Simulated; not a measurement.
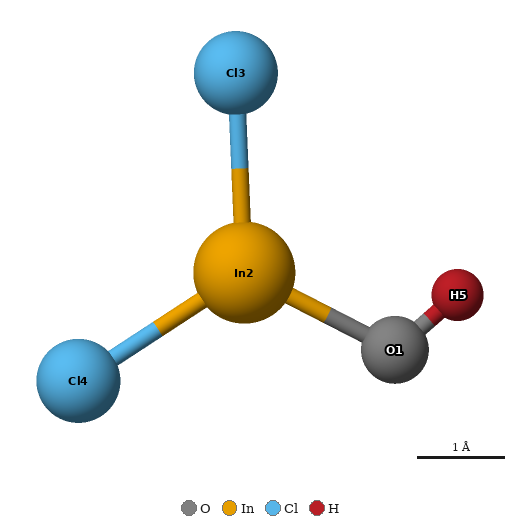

Figure 1. The structure as given in the input (ball-and-stick view, seen on its broad side; atoms are numbered from 1 in the order of the input). Sticks mark near contacts.

## InHCl₂O (charge +1): single-point calculation

The run: single-point calculation of InHCl₂O, charge +1, multiplicity 2. Method and program: wB97X/def2-SVP, UKS, core potentials def2-SVP.

The run did not end well. The geometry is that of the parent species in another charge or spin state. The geometry comes from this level: PBE0-D4/def2-TZVP.

### Input
```yaml
basis:
  gaussian: {orbitals: def2-SVP}
crystal:
  periodic: [false, false, false]
  atoms:
    - {symbol: O, position_ang: [-0.347800, 1.510200, -0.137200]}
    - {symbol: In, position_ang: [-0.087900, -0.432900, -0.100800]}
    - {symbol: Cl, position_ang: [1.722600, -1.320600, 1.019900]}
    - {symbol: Cl, position_ang: [-1.580600, -1.801600, -1.170600]}
    - {symbol: H, position_ang: [0.343600, 1.971200, 0.347200]}
total_charge: 1
accuracy: high
output: {orbitals: {seedname: orbitals}}
hamiltonian: {xc: {name: wB97X}}
magnetization: {spin_polarized: true, initial_magnetization: 1}
```

Run as:
```bash
dft run run.yaml --threads 1 --pin off --max-ram 3480MiB --events-out events.jsonl --progress --plain --runs-dir runs
```

### Output
```
Functional definition: wB97X
  name "wB97X"
  parameter omega = 0.3/bohr
  parameter cx = 0.157706
  parameter cx1 = 0.726479
  parameter cx2 = 1.04760
  parameter cx3 = -5.70635
  parameter cx4 = 13.2794
  parameter css1 = -4.33879
  parameter css2 = 18.2308
  parameter css3 = -31.7430
  parameter css4 = 17.2901
  parameter cos1 = 2.37031
  parameter cos2 = -11.3995
  parameter cos3 = 6.58405
  parameter cos4 = -3.78132
  exchange = spin_sum(e_x_unif_sr(omega)*poly(b97_u_x, 1 - cx, cx1, cx2, cx3, cx4)) + cx*exact_x_sr(omega)
      + exact_x_lr(omega)
  correlation = spin_sum(e_c_pw_same_spin*poly(b97_u_same, 1, css1, css2, css3, css4))
      + integral(e_c_pw_opposite_spin*poly(b97_u_opposite, 1, cos1, cos2, cos3, cos4))
1710 factors; integrals over basis functions are off by at most 8.7e-9 eV
356 factors; integrals over basis functions are off by at most 2.0e-9 eV
mean field evaluation 1: about -32254.6272 eV, gradient 5.0e1 eV
mean field evaluation 2: about -32211.6297 eV, gradient 1.0e2 eV
mean field evaluation 4: about -32264.3111 eV, gradient 4.3e0 eV
mean field evaluation 8: about -32264.4758 eV, gradient 2.9e-1 eV
mean field evaluation 16: about -32264.4777 eV, gradient 2.4e-2 eV
mean field evaluation 32: about -32264.6246 eV, gradient 1.7e-1 eV
```

### What the run reported

```json
{"quantity": "outcome", "value": "stopped at the time limit"}
{"quantity": "hardware", "value": "1 thread of Arm Neoverse V2, 24 GiB of memory available, shared host"}
{"quantity": "wall time", "value": "2.9 min"}
{"quantity": "peak memory", "value": "0.95 GiB"}
```

### Diagnosis

The run was cut off by its time limit, so the output is incomplete.
